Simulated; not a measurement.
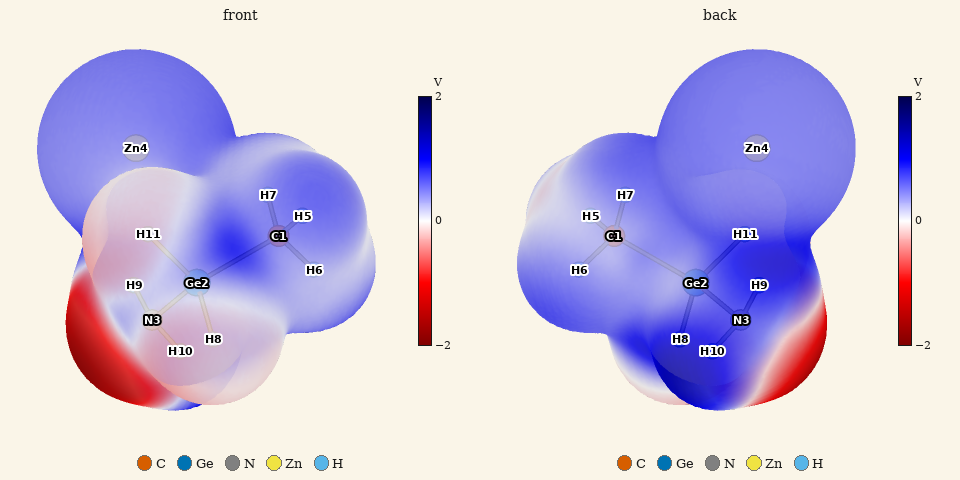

Figure 1: CH$_{7}$GeNZn. The electrostatic potential painted on the density surface at 0.002 e/bohr³, seen from the front and from behind; the colour scale runs from red (negative) to blue (positive).

At this geometry the atoms fall into two loosely joined parts.

Theory: RKS r2SCAN/def2-SVP.

Input

```
crystal:
  periodic: [false, false, false]
  atoms:
    - { symbol: C, position_ang: [-0.5549, 1.12, -0.6422] }
    - { symbol: Ge, position_ang: [-0.2859, -0.4267, 0.4196] }
    - { symbol: "N", position_ang: [1.4061, -0.3514, 1.1198] }
    - { symbol: Zn, position_ang: [-0.4519, -2.6254, -1.1246] }
    - { symbol: H, position_ang: [-1.6258, 1.1163, -1.0952] }
    - { symbol: H, position_ang: [-0.5021, 2.0835, -0.0187] }
    - { symbol: H, position_ang: [0.164, 1.2106, -1.4748] }
    - { symbol: H, position_ang: [-1.2777, -0.4649, 1.5666] }
    - { symbol: H, position_ang: [2.0989, -0.2465, 0.3681] }
    - { symbol: H, position_ang: [1.5057, 0.5397, 1.6976] }
    - { symbol: H, position_ang: [-0.4111, -2.0123, -0.7956] }
basis:
  gaussian: { orbitals: def2-SVP }
hamiltonian:
  xc: r2scan
relax:
  f_tol: 0.015
  max_steps: 40
output:
  orbitals: {}
```

Run with:

```sh
dft run input.yaml --threads 2 --pin off --max-ram 3072MiB --backend cpu --events-out ev --progress --plain --runs-dir out
```

The fields are those of the run's last geometry, not of the input's.

### Where is the surface potential most negative and most positive?

The most negative region (about −1.8 V, or −42 kcal/mol for a unit charge) lies over N3, the most positive (about +1.4 V, or +32 kcal/mol for a unit charge) over H10. N3 is a likely acceptor of a hydrogen bond.

Cost: the r2SCAN/def2-SVP relaxation behind this (11 atoms in its input) took 2.2 min of wall time on 2 threads of Arm Neoverse V1, with a peak memory of 0.21 GiB. The host was shared with other jobs. The program was a development build.
